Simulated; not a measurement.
## Geometry relaxation of SiH3O4

The run: geometry relaxation of SiH3O4, multiplicity 2. Method and program: HF/3-21G, UHF.

The geometry comes from this level: PBE0-D4/def2-TZVP. Figures and captions count atoms from 1; the log counts them from 0 in places.

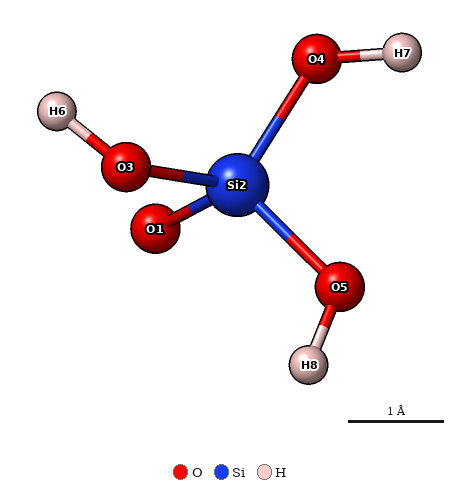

*The input geometry (ball-and-stick view, seen at a tilt; atoms are numbered from 1 in the order of the input).*

Bond lengths as drawn: H–O 0.96 Å and O–Si 1.62 to 1.66 Å.

Summary

- outcome: converged
- total energy: −587.094672 hartree
- basis functions: 55
- largest force: 0.001 eV/Å
- ⟨S²⟩: 0.753
- SCF solution under orbital rotations: stable
- HOMO (either spin): −12.86 eV
- LUMO (either spin): 2.93 eV
- dipole moment: 2.43 D
- hardware: 1 thread of Arm Neoverse V2, 112 GiB of memory available, shared host
- wall time: 16 s
- peak memory: 0.13 GiB

Input file
```yaml
crystal:
  periodic: [false, false, false]
  atoms:
    - {symbol: O, position_ang: [-1.417600, 0.247800, 1.193000]}
    - {symbol: Si, position_ang: [-0.195800, 0.058700, 0.091000]}
    - {symbol: O, position_ang: [1.117100, -0.067300, 1.049800]}
    - {symbol: O, position_ang: [-0.249900, 1.339100, -0.902700]}
    - {symbol: O, position_ang: [-0.266300, -1.263500, -0.849700]}
    - {symbol: H, position_ang: [1.271400, 0.633000, 1.686700]}
    - {symbol: H, position_ang: [-0.094000, 1.173100, -1.833800]}
    - {symbol: H, position_ang: [-0.165000, -2.120800, -0.434300]}
basis:
  gaussian: {orbitals: 3-21G.json}
magnetization: {spin_polarized: true, initial_magnetization: 1}
hamiltonian: {xc: hf}
relax: {f_tol: 0.002}
output: {orbitals: {seedname: orbitals}}
```

Launched with:
```bash
dft run job.yaml --threads 1 --pin off --max-ram 3480MiB --events-out events.jsonl --progress --plain --runs-dir runs
```

What the program printed
```
The last accepted step is kept in runs//last_step.txt (removed where the run ends without a failure and the disk answers)
Functional definition: HF
  name "HF"
  exchange = exact_x
  correlation = 0
582 factors; integrals over basis functions are off by at most 1.3e-4 eV
mean field evaluation 1: about -15970.5592 eV, gradient 3.2e1 eV
mean field evaluation 2: about -15970.7445 eV, gradient 3.2e1 eV
mean field evaluation 4: about -15975.2758 eV, gradient 2.7e0 eV
mean field evaluation 8: about -15975.4027 eV, gradient 2.5e-1 eV
mean field evaluation 16: about -15975.4133 eV, gradient 6.3e-4 eV
mean field evaluation 32: about -15975.3339 eV, gradient 1.9e-1 eV
mean field evaluation 64: about -15975.2178 eV, gradient 7.4e-1 eV
mean field -15975.41325836 eV, -587.0856087208 hartree, gradient 7.7e-6 eV, S^2 0.752672; 3 other end points of the search recorded, 0 dependent functions left out
the calculation of the forces begins
reference -15975.41325836 eV, -587.0856087208 hartree; 25, 24 occupied and 30, 31 virtual orbitals, 582 factors
relax step   1: F+E_penalty+E_count = -15975.41325836 eV  Δ(F+E_penalty+E_count) = +0.000e0 eV  max|allowed force component| = 1.685e0 eV/Å  Δτ_max = 0.0000 Å  (153 SCF iters, accepted)
these checks for a lower state are left out or cut short: starts, cluster_reference, orbital_swaps, neighbouring_geometries, increment
582 factors; integrals over basis functions are off by at most 1.3e-4 eV
mean field evaluation 96: about -15975.5534 eV, gradient 1.4e-5 eV
mean field -15975.55342341 eV, -587.0907596914 hartree, gradient 7.0e-6 eV, S^2 0.752825; 0 other end points of the search recorded, 0 dependent functions left out
[... from here on the field's lines of each further geometry are left out, up to the last ...]
relax step   2: F+E_penalty+E_count = -15975.55342341 eV  Δ(F+E_penalty+E_count) = -1.402e-1 eV  max|allowed force component| = 7.754e-1 eV/Å  Δτ_max = 0.0502 Å  (65 SCF iters, accepted)
relax step   3: F+E_penalty+E_count = -15975.62983724 eV  Δ(F+E_penalty+E_count) = -7.641e-2 eV  max|allowed force component| = 4.662e-1 eV/Å  Δτ_max = 0.0734 Å  (65 SCF iters, accepted)
relax step   4: F+E_penalty+E_count = -15975.58701359 eV  Δ(F+E_penalty+E_count) = +4.282e-2 eV  max|allowed force component| = 1.543e0 eV/Å  Δτ_max = 0.2000 Å  (68 SCF iters, rejected (line search))
relax step   5: F+E_penalty+E_count = -15975.65384259 eV  Δ(F+E_penalty+E_count) = -2.401e-2 eV  max|allowed force component| = 3.572e-1 eV/Å  Δτ_max = 0.0849 Å  (93 SCF iters, accepted)
relax step   6: F+E_penalty+E_count = -15975.64865142 eV  Δ(F+E_penalty+E_count) = +5.191e-3 eV  max|allowed force component| = 2.800e-1 eV/Å  Δτ_max = 0.1000 Å  (96 SCF iters, rejected (line search))
relax step   7: F+E_penalty+E_count = -15975.65769117 eV  Δ(F+E_penalty+E_count) = -3.849e-3 eV  max|allowed force component| = 1.496e-1 eV/Å  Δτ_max = 0.0500 Å  (64 SCF iters, accepted)
relax step   8: F+E_penalty+E_count = -15975.65922344 eV  Δ(F+E_penalty+E_count) = -1.532e-3 eV  max|allowed force component| = 1.152e-1 eV/Å  Δτ_max = 0.0500 Å  (64 SCF iters, accepted)
relax step   9: F+E_penalty+E_count = -15975.65981990 eV  Δ(F+E_penalty+E_count) = -5.965e-4 eV  max|allowed force component| = 2.221e-2 eV/Å  Δτ_max = 0.0198 Å  (91 SCF iters, accepted)
relax step  10: F+E_penalty+E_count = -15975.65983014 eV  Δ(F+E_penalty+E_count) = -1.024e-5 eV  max|allowed force component| = 1.349e-2 eV/Å  Δτ_max = 0.0072 Å  (64 SCF iters, accepted)
relax step  11: F+E_penalty+E_count = -15975.65986560 eV  Δ(F+E_penalty+E_count) = -3.545e-5 eV  max|allowed force component| = 1.030e-2 eV/Å  Δτ_max = 0.0092 Å  (64 SCF iters, accepted)
relax step  12: F+E_penalty+E_count = -15975.65987480 eV  Δ(F+E_penalty+E_count) = -9.205e-6 eV  max|allowed force component| = 2.562e-3 eV/Å  Δτ_max = 0.0026 Å  (64 SCF iters, accepted)
relax step  13: F+E_penalty+E_count = -15975.65987456 eV  Δ(F+E_penalty+E_count) = +2.432e-7 eV  max|allowed force component| = 1.447e-3 eV/Å  Δτ_max = 0.0007 Å  (59 SCF iters, rejected (line search))
the calculation of the forces begins
reference -15975.65987530 eV, -587.0946717262 hartree; 25, 24 occupied and 30, 31 virtual orbitals, 582 factors
relax step  14: F+E_penalty+E_count = -15975.65987530 eV  Δ(F+E_penalty+E_count) = -4.977e-7 eV  max|allowed force component| = 1.193e-3 eV/Å  Δτ_max = 0.0003 Å  (60 SCF iters, accepted)
582 factors; integrals over basis functions are off by at most 1.3e-4 eV
mean field evaluation 288: about -15975.6501 eV, gradient 4.6e-1 eV
mean field evaluation 320: about -15975.6157 eV, gradient 9.5e-2 eV
mean field evaluation 352: about -15975.5774 eV, gradient 5.6e-2 eV
```

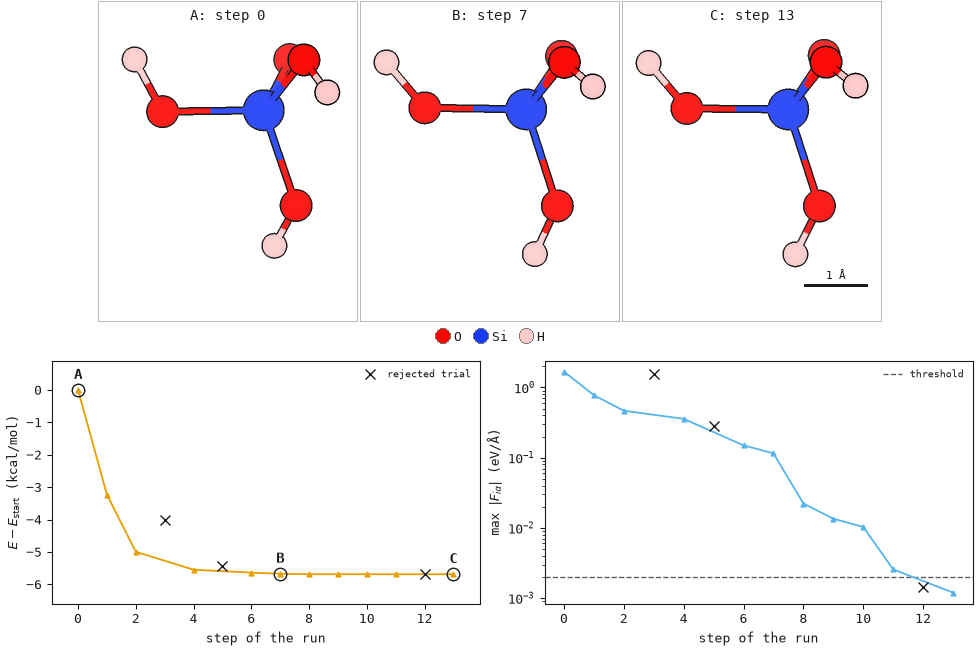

*Frames of the relaxation (ball-and-stick view, seen at a tilt) above the curves, on which the letters mark them (the first geometry is step 0 here and step 1 in the log).*

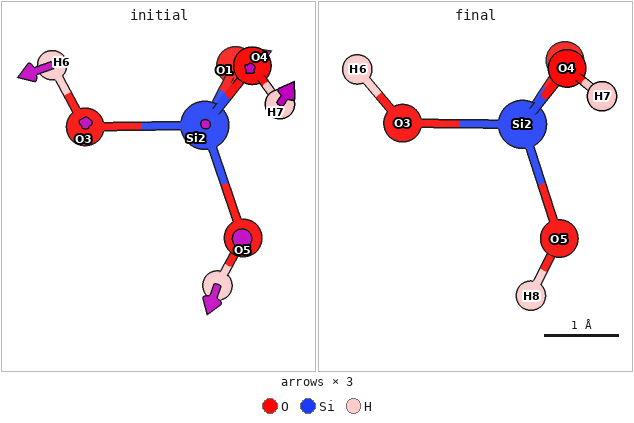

*Before (left) and after (right) the relaxation, at one scale (ball-and-stick view, seen at a tilt). The pink arrows give the displacements, magnified 3 times.*

The largest move after the best rigid fit is that of H6, 0.19 Å. Largest moves by element: H 0.19 Å, O 0.18 Å, Si 0.04 Å. Among the contacts that change: O1–Si2 1.656 → 1.711 Å, Si2–O4 1.622 → 1.633 Å, Si2–O3 1.631 → 1.635 Å. Among the angles that change: Si2–O3–H6 117.6° → 130.5°, Si2–O5–H8 118.2° → 130.1°, Si2–O4–H7 116.9° → 128.3°. The energy falls by 5.69 kcal/mol in 13 geometry steps. The largest force component goes from 1.7 to 0.0012 eV/Å. The line search rejected the trial steps at points 3, 5, 12 (counted from 0) and went back. (Atoms are counted from 1 in the order of the input.)

```
mean field -15975.65987530 eV, -587.0946717262 hartree, gradient 2.1e-7 eV, S^2 0.752913; 3 other end points of the search recorded, 0 dependent functions left out
the calculation of the forces begins
reference -15975.65987530 eV, -587.0946717262 hartree; 25, 24 occupied and 30, 31 virtual orbitals, 582 factors
Total energy: -15975.65987530 eV, -587.0946717262 hartree
Atom 0 at    -1.577406     0.310923     1.135903 Å, force    -0.001194    -0.000027     0.000424 eV/Å
Atom 1 at    -0.225374     0.055421     0.119112 Å, force     0.001076    -0.000604     0.000097 eV/Å
Atom 2 at     1.081154    -0.038597     1.097460 Å, force     0.000701     0.000804     0.000283 eV/Å
Atom 3 at    -0.204827     1.315438    -0.919384 Å, force     0.000059    -0.000304    -0.000575 eV/Å
Atom 4 at    -0.326939    -1.328412    -0.741813 Å, force    -0.000004    -0.000114     0.000209 eV/Å
Atom 5 at     1.458084     0.606365     1.695408 Å, force    -0.000433    -0.000725    -0.000563 eV/Å
Atom 6 at    -0.144370     1.296886    -1.874951 Å, force     0.000026     0.000111     0.000232 eV/Å
Atom 7 at    -0.060422    -2.217925    -0.511735 Å, force    -0.000231     0.000859    -0.000107 eV/Å
Dipole moment:     0.459551    -0.152449    -0.146665 e Å
```

Trajectory as extended XYZ (Å, eV, eV/Å), 14 frames, from step=1 to step=14
```
8
Properties=species:S:1:pos:R:3:forces:R:3 step=1 energy=-15975.41326
O    -1.4176    0.2478    1.1930   -1.6854   0.1360   1.2560
Si   -0.1958    0.0587    0.0910    0.8789   0.0264  -0.6700
O     1.1171   -0.0673    1.0498    0.3390   0.3067   0.3081
O    -0.2499    1.3391   -0.9027    0.0934   0.2848  -0.5339
O    -0.2663   -1.2635   -0.8497   -0.1784  -0.6014   0.0870
H     1.2714    0.6330    1.6867    0.5245  -0.0684   0.3711
H    -0.0940    1.1731   -1.8338   -0.0127   0.4461  -0.4126
H    -0.1650   -2.1208   -0.4343    0.0407  -0.5302  -0.4056
8
Properties=species:S:1:pos:R:3:forces:R:3 step=2 energy=-15975.55342
O    -1.4596    0.2533    1.2002   -0.7754   0.0415   0.4862
Si   -0.2004    0.0613    0.0971    0.5500  -0.0079  -0.3774
O     1.1246   -0.0545    1.0628   -0.0789   0.4408   0.1188
O    -0.2503    1.3422   -0.9187    0.1249  -0.1451  -0.3023
O    -0.2758   -1.2812   -0.8378   -0.0764  -0.3202   0.4194
H     1.3156    0.6331    1.7106    0.3097  -0.2300   0.0703
H    -0.0954    1.2030   -1.8593   -0.0522   0.3255  -0.0364
H    -0.1588   -2.1571   -0.4549   -0.0018  -0.1045  -0.3786
8
Properties=species:S:1:pos:R:3:forces:R:3 step=3 energy=-15975.62984
O    -1.5248    0.2582    1.1888    0.1313  -0.0209  -0.1572
Si   -0.2063    0.0625    0.1076    0.0691  -0.0634  -0.0868
O     1.1266   -0.0295    1.0741   -0.2830   0.3991   0.0430
O    -0.2453    1.3357   -0.9309    0.1021  -0.3137  -0.0602
O    -0.2912   -1.3041   -0.8045    0.0452  -0.0841   0.4662
H     1.3865    0.6306    1.7295    0.0395  -0.2833  -0.1880
H    -0.0977    1.2495   -1.8805   -0.0646   0.1320   0.2091
H    -0.1479   -2.2029   -0.4842   -0.0397   0.2343  -0.2261
8
Properties=species:S:1:pos:R:3:forces:R:3 step=4 energy=-15975.58701 accepted=F
O    -1.5593    0.2659    1.0916   -0.2568   0.0724   0.1869
Si   -0.1757    0.0255    0.1269   -0.3289   0.2846  -1.0258
O     1.0855   -0.0286    1.1419    0.0015  -0.7247  -0.2410
O    -0.1034    1.2938   -0.9100   -0.2101   0.0275  -1.0925
O    -0.2684   -1.3561   -0.7219   -0.0961   0.5675  -0.3153
H     1.4279    0.6713    1.6633    0.5902   0.8058   0.7395
H    -0.2312    1.3984   -1.8812    0.2048  -0.3743   1.5432
H    -0.1754   -2.2701   -0.5106    0.0953  -0.6586   0.2050
8
Properties=species:S:1:pos:R:3:forces:R:3 step=5 energy=-15975.65384
O    -1.5686    0.2647    1.1288    0.0479  -0.0079  -0.0308
Si   -0.2020    0.0432    0.1194   -0.0329   0.0578  -0.0890
O     1.0956   -0.0225    1.1134    0.1424   0.3393   0.3094
O    -0.1738    1.3131   -0.9098   -0.0498  -0.0763   0.3572
O    -0.2870   -1.3298   -0.7582   -0.0094  -0.0562   0.0088
H     1.4475    0.6694    1.6885   -0.1233  -0.3462  -0.2578
H    -0.1541    1.3102   -1.8618    0.0197  -0.0124  -0.2985
H    -0.1577   -2.2483   -0.5204    0.0053   0.1019   0.0007
8
Properties=species:S:1:pos:R:3:forces:R:3 step=6 energy=-15975.64865 accepted=F
O    -1.5746    0.3441    1.1168   -0.0101  -0.1552   0.0619
Si   -0.2208    0.0525    0.1131   -0.1409   0.0497   0.0587
O     1.0861   -0.0392    1.0863    0.1032   0.0278   0.0192
O    -0.2649    1.3132   -0.9199    0.1958   0.0682  -0.2800
O    -0.2960   -1.3351   -0.7447   -0.0739  -0.0573   0.0470
H     1.4673    0.5780    1.7099   -0.0531   0.0066  -0.0265
H    -0.1331    1.3158   -1.8709   -0.0250  -0.0060   0.1471
H    -0.0642   -2.2291   -0.4906    0.0039   0.0662  -0.0274
8
Properties=species:S:1:pos:R:3:forces:R:3 step=7 energy=-15975.65769
O    -1.5691    0.2647    1.1416    0.0406   0.0187  -0.0044
Si   -0.2134    0.0511    0.1175   -0.0933  -0.1496   0.1378
O     1.0905   -0.0184    1.1060   -0.0809  -0.0016  -0.1148
O    -0.2235    1.3129   -0.9151    0.0715   0.0704  -0.1301
O    -0.3059   -1.3269   -0.7535    0.0636   0.0244  -0.0048
H     1.4585    0.6478    1.6855    0.0194   0.0109   0.0250
H    -0.1061    1.3054   -1.8669   -0.0245  -0.0010   0.0761
H    -0.1311   -2.2366   -0.5151    0.0035   0.0279   0.0152
8
Properties=species:S:1:pos:R:3:forces:R:3 step=8 energy=-15975.65922
O    -1.5724    0.2924    1.1458   -0.0676   0.0169   0.0440
Si   -0.2255    0.0563    0.1220    0.0963   0.0200  -0.1152
O     1.0812   -0.0279    1.1002    0.0120   0.0044   0.0363
O    -0.2097    1.3130   -0.9216   -0.0178   0.0191   0.0733
O    -0.3177   -1.3197   -0.7521   -0.0021  -0.0380   0.0235
H     1.4599    0.6174    1.6974   -0.0172  -0.0177  -0.0258
H    -0.1309    1.2859   -1.8751   -0.0015  -0.0030  -0.0344
H    -0.0850   -2.2172   -0.5166   -0.0020  -0.0017  -0.0016
8
Properties=species:S:1:pos:R:3:forces:R:3 step=9 energy=-15975.65982
O    -1.5790    0.3066    1.1337   -0.0047   0.0040   0.0147
Si   -0.2240    0.0554    0.1204   -0.0003  -0.0222  -0.0085
O     1.0821   -0.0371    1.0995   -0.0033   0.0112   0.0039
O    -0.2055    1.3161   -0.9174    0.0076   0.0020  -0.0204
O    -0.3233   -1.3270   -0.7428    0.0006   0.0023  -0.0049
H     1.4605    0.6112    1.6932   -0.0007  -0.0056  -0.0017
H    -0.1424    1.2948   -1.8731   -0.0015   0.0049   0.0129
H    -0.0684   -2.2200   -0.5135    0.0023   0.0034   0.0040
8
Properties=species:S:1:pos:R:3:forces:R:3 step=10 energy=-15975.65983
O    -1.5762    0.3079    1.1346   -0.0042   0.0024   0.0043
Si   -0.2224    0.0554    0.1196   -0.0031  -0.0135  -0.0085
O     1.0824   -0.0372    1.1000    0.0023   0.0016   0.0048
O    -0.2000    1.3156   -0.9186   -0.0043   0.0022  -0.0078
O    -0.3230   -1.3269   -0.7438   -0.0013   0.0009  -0.0010
H     1.4569    0.6103    1.6967    0.0062  -0.0004   0.0033
H    -0.1494    1.2947   -1.8748    0.0030   0.0035   0.0024
H    -0.0684   -2.2197   -0.5137    0.0015   0.0033   0.0024
8
Properties=species:S:1:pos:R:3:forces:R:3 step=11 energy=-15975.65987
O    -1.5777    0.3114    1.1351   -0.0029   0.0001   0.0039
Si   -0.2254    0.0550    0.1191   -0.0021  -0.0007  -0.0103
O     1.0811   -0.0391    1.0973    0.0024   0.0011   0.0015
O    -0.2050    1.3147   -0.9194    0.0016   0.0069   0.0039
O    -0.3272   -1.3292   -0.7412   -0.0006   0.0001  -0.0001
H     1.4583    0.6062    1.6948    0.0008   0.0002   0.0013
H    -0.1444    1.2993   -1.8749    0.0001  -0.0051  -0.0003
H    -0.0598   -2.2183   -0.5108    0.0007  -0.0025   0.0001
8
Properties=species:S:1:pos:R:3:forces:R:3 step=12 energy=-15975.65987
O    -1.5776    0.3111    1.1360    0.0025  -0.0009  -0.0018
Si   -0.2254    0.0554    0.1192   -0.0014   0.0009   0.0000
O     1.0813   -0.0387    1.0974   -0.0021  -0.0005  -0.0017
O    -0.2049    1.3154   -0.9194    0.0000  -0.0003   0.0022
O    -0.3271   -1.3284   -0.7419   -0.0005   0.0026   0.0011
H     1.4580    0.6064    1.6953    0.0011   0.0007   0.0013
H    -0.1442    1.2967   -1.8749    0.0000   0.0000  -0.0014
H    -0.0602   -2.2177   -0.5118    0.0005  -0.0025   0.0002
8
Properties=species:S:1:pos:R:3:forces:R:3 step=13 energy=-15975.65987 accepted=F
O    -1.5777    0.3106    1.1356   -0.0002   0.0014   0.0010
Si   -0.2253    0.0554    0.1192    0.0002  -0.0008   0.0003
O     1.0812   -0.0385    1.0974   -0.0002  -0.0005   0.0008
O    -0.2044    1.3155   -0.9192   -0.0009   0.0002  -0.0007
O    -0.3272   -1.3285   -0.7416    0.0013  -0.0004  -0.0010
H     1.4583    0.6066    1.6952    0.0000  -0.0002  -0.0001
H    -0.1445    1.2970   -1.8748    0.0000   0.0001  -0.0002
H    -0.0605   -2.2179   -0.5117   -0.0001   0.0000  -0.0001
8
Properties=species:S:1:pos:R:3:forces:R:3 step=14 energy=-15975.65987
O    -1.5774    0.3109    1.1359   -0.0012   0.0000   0.0004
Si   -0.2254    0.0554    0.1191    0.0011  -0.0006   0.0001
O     1.0812   -0.0386    1.0975    0.0007   0.0008   0.0003
O    -0.2048    1.3154   -0.9194    0.0001  -0.0003  -0.0006
O    -0.3269   -1.3284   -0.7418    0.0000  -0.0001   0.0002
H     1.4581    0.6064    1.6954   -0.0004  -0.0007  -0.0006
H    -0.1444    1.2969   -1.8750    0.0000   0.0001   0.0002
H    -0.0604   -2.2179   -0.5117   -0.0002   0.0009  -0.0001
```

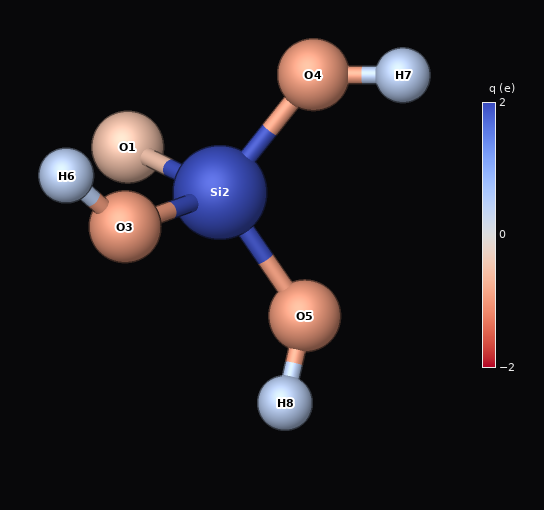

*Mulliken charges, as the colour of each atom (ball-and-stick view, seen at a tilt; atoms are numbered from 1 in the order of the input; Mulliken charges depend strongly on the basis).*

By element: O −0.93 to −0.50, Si +1.95 and H +0.44 e.
